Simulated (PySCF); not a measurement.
**BeH₃F: geometry relaxation**

BeH₃F, computed with PBE0-D3(BJ)/def2-SVPD geometry optimisation, gas phase (PySCF 2.14.0).

The run did not end well.

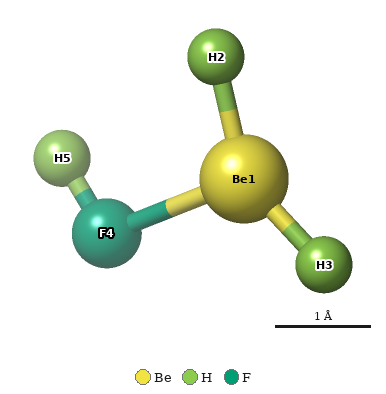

Fig. 1: The structure as given in the input (ball-and-stick view, seen at a tilt; atoms are numbered from 1 in the order of the input). Sticks mark near contacts.

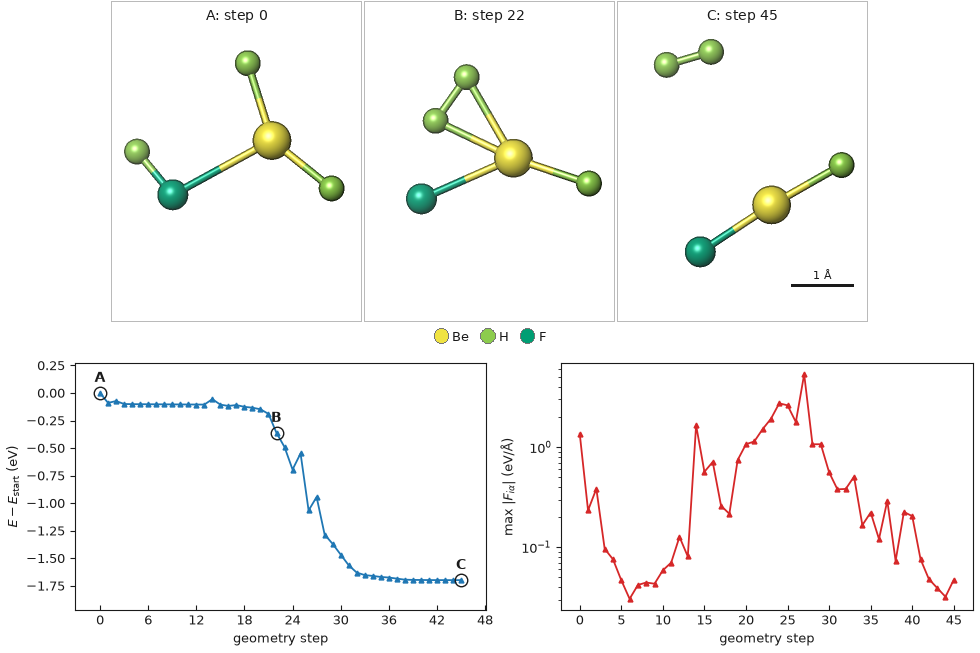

Fig. 2: Frames of the relaxation (ball-and-stick view, seen at a tilt) above the curves, on which the letters mark them (steps are counted from 0).

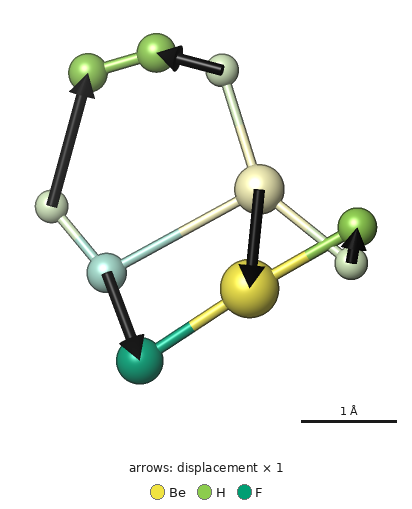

Fig. 3: Start (faint) and end (solid) with the displacements as black arrows, at true length (ball-and-stick view, seen at a tilt). The two geometries are laid on each other by the best rigid fit. The relaxation stopped without meeting its thresholds, so the last structure isn't shown to be converged. The largest move after the best rigid fit is that of H5, 1.46 Å. Largest moves by element: H 1.46 Å, Be 1.05 Å, F 1.00 Å. Among the contacts that change: F4–H5 0.933 → 3.093 Å, H2–H5 2.331 → 0.762 Å, Be1–H2 1.322 → 2.693 Å, Be1–F4 1.864 → 1.400 Å. New bonds form: H2–H5 (2.33 → 0.76 Å). Bonds break: Be1–H2 (1.32 → 2.69 Å), F4–H5 (0.93 → 3.09 Å). Among the angles that change: H3–Be1–F4 113.7° → 176.2°. The energy falls by 1.698 eV in 45 geometry steps. The largest force component goes from 1.4 to 0.047 eV/Å. (Atoms are counted from 1 in the order of the input.)

The input and output of the run follow.

### The input
```
{"job": {"xc": "PBE0", "basis": "def2-SVPD", "d3": "d3bj", "grid": 2, "kind": "geom", "shake": 0.01}, "charge": 0, "multiplicity": 1, "parts": [{"atoms": "0-2", "charge": 0, "multiplicity": 1}, {"atoms": "3-4", "charge": 0, "multiplicity": 1}]}
Be    -0.299228    -0.097325     0.058995
H     -0.147909     1.150867     0.467780
H      0.238897    -1.091668    -0.490183
F     -2.118094    -0.324063     0.399047
H     -2.376779     0.514265     0.716429
```

The first line tells a small driver script what to run in PySCF; the rest is the geometry in Å.

Launched with:
```bash
OMP_NUM_THREADS=1 python <driver script> task.json out
```

### What the program printed
```
step   0  E = -116.14501408  max force = 0.026548
step   1  E = -116.14833664  max force = 0.004550
step   2  E = -116.14770637  max force = 0.007465
step   3  E = -116.14869833  max force = 0.001877
step   4  E = -116.14874338  max force = 0.001474
step   5  E = -116.14876725  max force = 0.000909
step   6  E = -116.14877903  max force = 0.000593
step   7  E = -116.14879739  max force = 0.000816
step   8  E = -116.14880899  max force = 0.000863
step   9  E = -116.14882665  max force = 0.000839
step  10  E = -116.14884389  max force = 0.001143
step  11  E = -116.14885726  max force = 0.001365
step  12  E = -116.14886709  max force = 0.002470
step  13  E = -116.14889630  max force = 0.001572
step  14  E = -116.14707852  max force = 0.032193
step  15  E = -116.14890919  max force = 0.011049
step  16  E = -116.14934763  max force = 0.013859
step  17  E = -116.14904682  max force = 0.005055
step  18  E = -116.14964731  max force = 0.004198
step  19  E = -116.14992881  max force = 0.014491
step  20  E = -116.15045896  max force = 0.020835
step  21  E = -116.15199522  max force = 0.022194
step  22  E = -116.15834474  max force = 0.029456
step  23  E = -116.16304597  max force = 0.037382
step  24  E = -116.17054849  max force = 0.053390
step  25  E = -116.16518351  max force = 0.051003
step  26  E = -116.18418844  max force = 0.034701
step  27  E = -116.17971499  max force = 0.104286
step  28  E = -116.19222389  max force = 0.020803
step  29  E = -116.19534189  max force = 0.020832
step  30  E = -116.19890285  max force = 0.010915
step  31  E = -116.20246448  max force = 0.007377
step  32  E = -116.20490652  max force = 0.007445
step  33  E = -116.20574536  max force = 0.009870
step  34  E = -116.20602258  max force = 0.003240
step  35  E = -116.20636455  max force = 0.004325
step  36  E = -116.20655883  max force = 0.002352
step  37  E = -116.20692065  max force = 0.005676
step  38  E = -116.20727313  max force = 0.001421
step  39  E = -116.20734781  max force = 0.004381
step  40  E = -116.20737493  max force = 0.003983
step  41  E = -116.20740462  max force = 0.001477
step  42  E = -116.20741631  max force = 0.000935
step  43  E = -116.20742180  max force = 0.000762
step  44  E = -116.20742628  max force = 0.000622
step  45  E = -116.20742731  max force = 0.000921
optimisation not converged
```

### Trajectory as extended XYZ (Å, eV, eV/Å), 39 of the 46 frames kept, from step=0 to step=45
```
5
Properties=species:S:1:pos:R:3:forces:R:3 step=0 energy=-3160.46681
Be   -0.2992   -0.0973    0.0590   -0.5045   0.8416   0.3788
H    -0.1479    1.1509    0.4678   -0.1217   0.5460   0.2693
H     0.2389   -1.0917   -0.4902    0.4831  -1.3652  -0.6208
F    -2.1181   -0.3241    0.3991    0.0520   0.0492  -0.0057
H    -2.3768    0.5143    0.7164    0.0911  -0.0717  -0.0215
5
Properties=species:S:1:pos:R:3:forces:R:3 step=1 energy=-3160.55722
Be   -0.3439   -0.0695    0.0571    0.1795  -0.1501  -0.1868
H    -0.2613    1.2209    0.5072   -0.1651  -0.0879   0.0463
H     0.1885   -1.1678   -0.5136   -0.0059   0.0599   0.0607
F    -2.1316   -0.3416    0.3783    0.1192  -0.0558  -0.0298
H    -2.2243    0.5174    0.7277   -0.1276   0.2340   0.1096
5
Properties=species:S:1:pos:R:3:forces:R:3 step=2 energy=-3160.54007
Be   -0.3293   -0.1166    0.0320    0.0170   0.3461   0.0635
H    -0.3404    1.1676    0.5071    0.2362   0.0652  -0.0095
H     0.2582   -1.1774   -0.5376   -0.0585  -0.0697   0.0164
F    -2.0853   -0.2978    0.3928   -0.3839  -0.3402  -0.0271
H    -2.2741    0.5469    0.7461    0.1891  -0.0014  -0.0433
5
Properties=species:S:1:pos:R:3:forces:R:3 step=4 energy=-3160.56829
Be   -0.3336   -0.0824    0.0428    0.0479  -0.0301  -0.0758
H    -0.3012    1.2016    0.5067   -0.0238   0.0056   0.0289
H     0.2103   -1.1717   -0.5232    0.0027   0.0069   0.0268
F    -2.1195   -0.3319    0.3906   -0.0226  -0.0233   0.0013
H    -2.2312    0.5317    0.7318   -0.0043   0.0409   0.0188
5
Properties=species:S:1:pos:R:3:forces:R:3 step=5 energy=-3160.56894
Be   -0.3280   -0.0851    0.0384    0.0062   0.0030  -0.0468
H    -0.3080    1.1988    0.5055   -0.0144  -0.0012   0.0212
H     0.2200   -1.1719   -0.5258   -0.0030  -0.0056   0.0209
F    -2.1274   -0.3313    0.3945    0.0013  -0.0113  -0.0020
H    -2.2290    0.5349    0.7333    0.0098   0.0152   0.0067
5
Properties=species:S:1:pos:R:3:forces:R:3 step=6 energy=-3160.56926
Be   -0.3280   -0.0858    0.0348   -0.0144   0.0101  -0.0305
H    -0.3192    1.1982    0.5042   -0.0065  -0.0025   0.0154
H     0.2228   -1.1719   -0.5261    0.0013  -0.0084   0.0148
F    -2.1315   -0.3323    0.3973    0.0075  -0.0097  -0.0038
H    -2.2193    0.5368    0.7340    0.0120   0.0105   0.0041
5
Properties=species:S:1:pos:R:3:forces:R:3 step=7 energy=-3160.56976
Be   -0.3335   -0.0869    0.0269   -0.0420   0.0081  -0.0042
H    -0.3496    1.1972    0.5006    0.0095  -0.0003   0.0045
H     0.2260   -1.1717   -0.5256    0.0115  -0.0056   0.0035
F    -2.1392   -0.3348    0.4035    0.0098  -0.0184  -0.0079
H    -2.1898    0.5405    0.7351    0.0112   0.0163   0.0041
5
Properties=species:S:1:pos:R:3:forces:R:3 step=8 energy=-3160.57008
Be   -0.3422   -0.0884    0.0216   -0.0444  -0.0030   0.0075
H    -0.3738    1.1963    0.4975    0.0156   0.0033  -0.0012
H     0.2273   -1.1707   -0.5246    0.0146   0.0011  -0.0024
F    -2.1442   -0.3367    0.4086    0.0057  -0.0269  -0.0101
H    -2.1636    0.5434    0.7349    0.0085   0.0256   0.0062
5
Properties=species:S:1:pos:R:3:forces:R:3 step=9 energy=-3160.57056
Be   -0.3593   -0.0923    0.0149   -0.0299  -0.0209   0.0190
H    -0.4088    1.1938    0.4932    0.0154   0.0092  -0.0070
H     0.2294   -1.1681   -0.5230    0.0121   0.0108  -0.0088
F    -2.1518   -0.3387    0.4170   -0.0032  -0.0423  -0.0142
H    -2.1227    0.5479    0.7328    0.0056   0.0432   0.0109
5
Properties=species:S:1:pos:R:3:forces:R:3 step=11 energy=-3160.57139
Be   -0.4020   -0.1075    0.0049    0.0163  -0.0350   0.0404
H    -0.4780    1.1830    0.4896   -0.0039   0.0147  -0.0146
H     0.2370   -1.1589   -0.5207   -0.0059   0.0148  -0.0208
F    -2.1714   -0.3382    0.4361   -0.0156  -0.0647  -0.0232
H    -2.0337    0.5586    0.7212    0.0091   0.0702   0.0182
5
Properties=species:S:1:pos:R:3:forces:R:3 step=12 energy=-3160.57166
Be   -0.4329   -0.1227    0.0018    0.0296  -0.0365   0.0533
H    -0.5263    1.1715    0.4930   -0.0114   0.0179  -0.0172
H     0.2429   -1.1512   -0.5195   -0.0173   0.0084  -0.0277
F    -2.1876   -0.3328    0.4482   -0.0199  -0.1168  -0.0438
H    -1.9686    0.5659    0.7081    0.0190   0.1270   0.0353
5
Properties=species:S:1:pos:R:3:forces:R:3 step=13 energy=-3160.57245
Be   -0.4630   -0.1431    0.0088    0.0502  -0.0196   0.0515
H    -0.5534    1.1567    0.5078   -0.0442   0.0084  -0.0181
H     0.2449   -1.1440   -0.5204   -0.0283  -0.0090  -0.0258
F    -2.1991   -0.3256    0.4515    0.0002  -0.0607  -0.0424
H    -1.9202    0.5772    0.6909    0.0221   0.0809   0.0348
5
Properties=species:S:1:pos:R:3:forces:R:3 step=14 energy=-3160.52299
Be   -0.5846   -0.2250    0.0226    0.0645  -0.2128  -0.0469
H    -0.7088    1.0956    0.5496    0.4072   0.1799  -0.0745
H     0.2489   -1.1123   -0.5130   -0.0407  -0.0478  -0.0257
F    -2.2496   -0.2611    0.4738   -0.5995  -1.5747  -0.4322
H    -1.6877    0.5870    0.6266    0.1684   1.6554   0.5794
5
Properties=species:S:1:pos:R:3:forces:R:3 step=15 energy=-3160.57280
Be   -0.5240   -0.1852    0.0190    0.0310  -0.0469   0.0209
H    -0.6299    1.1260    0.5316    0.0237   0.0453  -0.0104
H     0.2468   -1.1310   -0.5172   -0.0327  -0.0269  -0.0218
F    -2.2244   -0.2980    0.4556   -0.1369  -0.5398  -0.1693
H    -1.8046    0.5896    0.6620    0.1149   0.5682   0.1806
5
Properties=species:S:1:pos:R:3:forces:R:3 step=17 energy=-3160.57655
Be   -0.5563   -0.2103    0.0526    0.1181  -0.0226  -0.0457
H    -0.6003    1.1220    0.5740   -0.2599  -0.0304  -0.0077
H     0.2037   -1.1436   -0.5220    0.0273  -0.0011   0.0143
F    -2.1949   -0.3137    0.4219   -0.1386   0.2025   0.0412
H    -1.8035    0.6332    0.6482    0.2531  -0.1484  -0.0021
5
Properties=species:S:1:pos:R:3:forces:R:3 step=18 energy=-3160.59289
Be   -0.5556   -0.2145    0.0486   -0.0418  -0.0548  -0.0351
H    -0.6288    1.1171    0.5715   -0.1572  -0.0230   0.0035
H     0.2168   -1.1406   -0.5206    0.0146   0.0052   0.0187
F    -2.2158   -0.3013    0.4256   -0.0315  -0.0926  -0.0532
H    -1.7727    0.6248    0.6479    0.2159   0.1653   0.0661
5
Properties=species:S:1:pos:R:3:forces:R:3 step=19 energy=-3160.60055
Be   -0.5728   -0.2280    0.0439   -0.0991  -0.0507  -0.0411
H    -0.6853    1.1030    0.5683    0.1556   0.2108   0.0640
H     0.2250   -1.1376   -0.5167    0.0205   0.0214   0.0205
F    -2.2064   -0.2894    0.4211   -0.4715  -0.7452  -0.1424
H    -1.7385    0.6293    0.6551    0.3945   0.5637   0.0990
5
Properties=species:S:1:pos:R:3:forces:R:3 step=20 energy=-3160.61497
Be   -0.5937   -0.2258    0.0441   -0.1206  -0.3083  -0.1415
H    -0.7153    1.1147    0.5672    0.1753   0.1159   0.0638
H     0.2178   -1.1305   -0.5089    0.0282   0.0794   0.0336
F    -2.2226   -0.2913    0.4238   -0.3400  -0.9584  -0.2252
H    -1.6836    0.6172    0.6478    0.2571   1.0714   0.2693
5
Properties=species:S:1:pos:R:3:forces:R:3 step=21 energy=-3160.65678
Be   -0.6132   -0.2503    0.0270   -0.7735  -0.3560   0.0373
H    -0.7612    1.1169    0.5586    0.3574   0.1052   0.0388
H     0.2426   -1.1210   -0.5092    0.0415   0.1049   0.0208
F    -2.2598   -0.2985    0.4420    0.2369  -0.9953  -0.3693
H    -1.6194    0.6329    0.6470    0.1377   1.1412   0.2724
5
Properties=species:S:1:pos:R:3:forces:R:3 step=22 energy=-3160.82956
Be   -0.6832   -0.2875    0.0146   -1.3788  -0.7844   0.0928
H    -0.7983    1.1430    0.5499    0.6296   0.1737   0.0155
H     0.2434   -1.0991   -0.4960    0.0820   0.1881   0.0098
F    -2.2879   -0.3430    0.4453    0.8214  -1.0921  -0.5778
H    -1.5204    0.6702    0.6488   -0.1542   1.5147   0.4597
5
Properties=species:S:1:pos:R:3:forces:R:3 step=24 energy=-3161.16164
Be   -0.7932   -0.3552    0.0324    0.1073  -0.8546  -0.2221
H    -0.8305    1.0982    0.6021    2.7454   1.8950  -0.0102
H     0.2147   -1.0546   -0.4948    0.1543   0.2883   0.0283
F    -2.1863   -0.4393    0.4359   -1.6985  -1.9306  -0.2317
H    -1.5080    0.8118    0.6108   -1.3085   0.6020   0.4356
5
Properties=species:S:1:pos:R:3:forces:R:3 step=25 energy=-3161.01565
Be   -0.7790   -0.3406    0.0482   -2.2841  -1.6589   0.3686
H    -0.6525    1.1628    0.6273   -1.2829  -0.6560  -0.4992
H     0.2309   -1.0144   -0.4985    0.1112   0.1888   0.0400
F    -2.3882   -0.5111    0.4987    2.6227   0.2086  -0.9077
H    -1.4450    0.8040    0.5231    0.8331   1.9174   0.9983
5
Properties=species:S:1:pos:R:3:forces:R:3 step=26 energy=-3161.53280
Be   -0.8204   -0.3805    0.0451   -1.7844  -1.0359   0.2461
H    -0.6948    1.1378    0.6083   -0.4302   0.0942  -0.1155
H     0.2275   -1.0104   -0.4840    0.1482   0.2152   0.0360
F    -2.3082   -0.5291    0.4343    1.2628  -0.3412  -0.5710
H    -1.4670    0.8626    0.5927    0.8036   1.0677   0.4044
5
Properties=species:S:1:pos:R:3:forces:R:3 step=27 energy=-3161.41107
Be   -0.9471   -0.4010    0.0713    4.9098  -0.6402  -1.5791
H    -0.7150    1.1477    0.6082    0.9331   0.5727  -0.0528
H     0.1621   -0.9678   -0.4472   -0.0087   0.3742   0.1339
F    -2.2083   -0.5857    0.3741   -5.3626  -1.4638   1.0031
H    -1.4254    0.8980    0.6109   -0.4715   1.1571   0.4949
5
Properties=species:S:1:pos:R:3:forces:R:3 step=28 energy=-3161.75146
Be   -0.8981   -0.4168    0.0521   -0.1386  -0.9074  -0.2463
H    -0.7029    1.1423    0.5962    1.0698   0.5591  -0.0708
H     0.2064   -0.9660   -0.4555    0.1167   0.2041   0.0456
F    -2.2916   -0.5676    0.3897   -0.3788  -0.5893  -0.1369
H    -1.4123    0.8927    0.6216   -0.6690   0.7335   0.4084
5
Properties=species:S:1:pos:R:3:forces:R:3 step=30 energy=-3161.93320
Be   -0.9229   -0.5085    0.0298   -0.4225  -0.2846  -0.0537
H    -0.6774    1.1164    0.5649    0.5510   0.4471   0.0323
H     0.2527   -0.9183   -0.4401    0.0844   0.0721   0.0304
F    -2.3209   -0.6037    0.3371   -0.1821  -0.5613  -0.1413
H    -1.4145    0.9754    0.6997   -0.0308   0.3267   0.1322
5
Properties=species:S:1:pos:R:3:forces:R:3 step=31 energy=-3162.03012
Be   -0.9675   -0.5486    0.0172   -0.1258  -0.1680  -0.0896
H    -0.6382    1.1265    0.5341   -0.0181   0.2332   0.1536
H     0.2515   -0.8740   -0.4168    0.0057   0.0229   0.0256
F    -2.3570   -0.6590    0.2967   -0.2005  -0.3793  -0.0663
H    -1.3739    1.0212    0.7535    0.3387   0.2912  -0.0233
5
Properties=species:S:1:pos:R:3:forces:R:3 step=32 energy=-3162.09657
Be   -1.0193   -0.6051   -0.0014    0.1939  -0.0946   0.0191
H    -0.5955    1.1244    0.5586    0.3828   0.1733  -0.0408
H     0.2379   -0.8148   -0.3953   -0.0375  -0.0409  -0.0474
F    -2.3745   -0.7748    0.3433   -0.2624  -0.1931  -0.0511
H    -1.3413    1.1366    0.6887   -0.2768   0.1553   0.1201
5
Properties=species:S:1:pos:R:3:forces:R:3 step=33 energy=-3162.11940
Be   -1.0407   -0.6588    0.0109    0.2940   0.0110  -0.1296
H    -0.5551    1.1292    0.5716   -0.4974   0.1839   0.1331
H     0.2303   -0.7838   -0.3757   -0.0402  -0.0946   0.0105
F    -2.4062   -0.8407    0.2731   -0.2640  -0.1197   0.0415
H    -1.3172    1.2145    0.7289    0.5075   0.0193  -0.0555
5
Properties=species:S:1:pos:R:3:forces:R:3 step=34 energy=-3162.12694
Be   -1.0520   -0.6668    0.0150   -0.1312  -0.0566  -0.1666
H    -0.5450    1.1732    0.5680    0.0916   0.0368   0.0067
H     0.2170   -0.7872   -0.3628    0.0379  -0.0967   0.0302
F    -2.4404   -0.8575    0.2013    0.1547   0.0192   0.0559
H    -1.2733    1.2095    0.7918   -0.1529   0.0973   0.0738
5
Properties=species:S:1:pos:R:3:forces:R:3 step=36 energy=-3162.14153
Be   -1.0544   -0.6955   -0.0360    0.0428  -0.1209   0.0387
H    -0.5627    1.2103    0.5622   -0.1022   0.0667   0.0515
H     0.2266   -0.8010   -0.3697    0.0214  -0.0155  -0.0592
F    -2.4125   -0.9244    0.2480   -0.0215   0.0365  -0.0191
H    -1.2941    1.2800    0.7875    0.0596   0.0333  -0.0119
5
Properties=species:S:1:pos:R:3:forces:R:3 step=37 energy=-3162.15138
Be   -1.0387   -0.7709   -0.0625    0.0341  -0.0942   0.0517
H    -0.5883    1.2565    0.5933   -0.2918   0.1117   0.1027
H     0.2496   -0.8098   -0.3813   -0.0005   0.0028  -0.0453
F    -2.3923   -0.9928    0.2343   -0.0161   0.0270  -0.0292
H    -1.3231    1.3738    0.8059    0.2743  -0.0473  -0.0799
5
Properties=species:S:1:pos:R:3:forces:R:3 step=38 energy=-3162.16097
Be   -1.0077   -0.8588   -0.0913   -0.0391  -0.0503   0.0488
H    -0.6352    1.3235    0.6430   -0.0514   0.0731   0.0287
H     0.2820   -0.8258   -0.4002   -0.0040   0.0018  -0.0248
F    -2.3630   -1.0608    0.2081    0.0401   0.0087  -0.0364
H    -1.3634    1.4664    0.8308    0.0543  -0.0332  -0.0164
5
Properties=species:S:1:pos:R:3:forces:R:3 step=39 energy=-3162.16300
Be   -0.9789   -0.9348   -0.1156    0.2113   0.0329  -0.0647
H    -0.6802    1.3970    0.6807   -0.0884   0.0673   0.0413
H     0.3095   -0.8416   -0.4128    0.0055  -0.0054   0.0091
F    -2.3328   -1.1281    0.1464   -0.2253  -0.0454   0.0513
H    -1.4012    1.5458    0.8920    0.0969  -0.0494  -0.0370
5
Properties=species:S:1:pos:R:3:forces:R:3 step=40 energy=-3162.16374
Be   -0.9716   -0.9459   -0.1215   -0.0368   0.0170  -0.0154
H    -0.6899    1.4127    0.6861    0.2048   0.0071  -0.0456
H     0.3173   -0.8445   -0.4145    0.0045  -0.0144   0.0092
F    -2.3343   -1.1313    0.1402    0.0235  -0.0179   0.0023
H    -1.4033    1.5479    0.8996   -0.1960   0.0083   0.0495
5
Properties=species:S:1:pos:R:3:forces:R:3 step=41 energy=-3162.16455
Be   -0.9735   -0.9462   -0.1253    0.0146   0.0057  -0.0078
H    -0.6883    1.4201    0.6838    0.0759   0.0289  -0.0086
H     0.3162   -0.8456   -0.4133    0.0065  -0.0037  -0.0003
F    -2.3321   -1.1421    0.1413   -0.0277  -0.0154   0.0055
H    -1.4046    1.5547    0.9017   -0.0693  -0.0155   0.0111
5
Properties=species:S:1:pos:R:3:forces:R:3 step=43 energy=-3162.16501
Be   -0.9623   -0.9696   -0.1411    0.0278  -0.0196   0.0047
H    -0.7057    1.4757    0.6912   -0.0380   0.0350   0.0230
H     0.3291   -0.8518   -0.4137    0.0010   0.0149  -0.0067
F    -2.3173   -1.1909    0.1217   -0.0300   0.0031   0.0050
H    -1.4238    1.5862    0.9272    0.0392  -0.0336  -0.0260
5
Properties=species:S:1:pos:R:3:forces:R:3 step=44 energy=-3162.16514
Be   -0.9504   -0.9833   -0.1462   -0.0074  -0.0320   0.0120
H    -0.7214    1.5087    0.6986   -0.0197   0.0251   0.0140
H     0.3405   -0.8506   -0.4148   -0.0034   0.0194  -0.0063
F    -2.3043   -1.2192    0.1149    0.0121   0.0165  -0.0003
H    -1.4418    1.6008    0.9332    0.0184  -0.0291  -0.0194
5
Properties=species:S:1:pos:R:3:forces:R:3 step=45 energy=-3162.16516
Be   -0.9311   -0.9999   -0.1484   -0.0384  -0.0362   0.0130
H    -0.7462    1.5473    0.7075    0.0167   0.0147  -0.0009
H     0.3573   -0.8439   -0.4167   -0.0055   0.0194  -0.0036
F    -2.2827   -1.2536    0.1125    0.0474   0.0262  -0.0019
H    -1.4709    1.6160    0.9324   -0.0201  -0.0240  -0.0066
```

### Outcome

| quantity | value |
| --- | --- |
| outcome | not converged |
| total energy | −116.207427 hartree |
| dipole moment | 0.90 D |
| point group | Cs |
| hardware | 1 CPU thread, shared host |
| wall time | 30 s |
| peak memory | 0.31 GiB |

### Diagnosis

The run did not converge. At least one of its steps failed, so the values that rest on that step are not results.

Hardware: one thread of Intel Xeon 6975P-C. The machine was shared with other jobs.
